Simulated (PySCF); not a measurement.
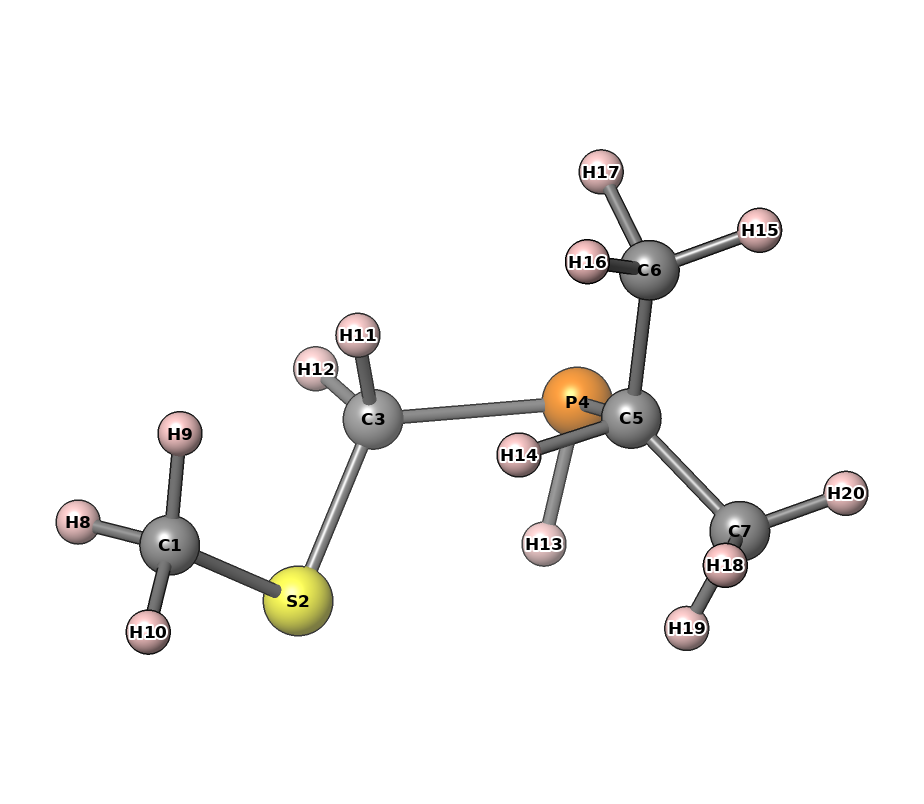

P4 lies behind C5. The molecule seen a little off the C5–P4 bond, C5 in front. Atoms fade into the background with distance from the viewer. Geometry: a frame of a GFN2-xTB molecular-dynamics simulation, not a minimum.

**What is the torsion angle C6–C5–P4–C3? The sign is positive where the front bond must turn clockwise to cover the back bond.**

−93°, about perpendicular.

The PBE0/pcSseg-1 NMR shielding run behind this (20 atoms in its input) needed 88 s on one thread (processor not recorded).
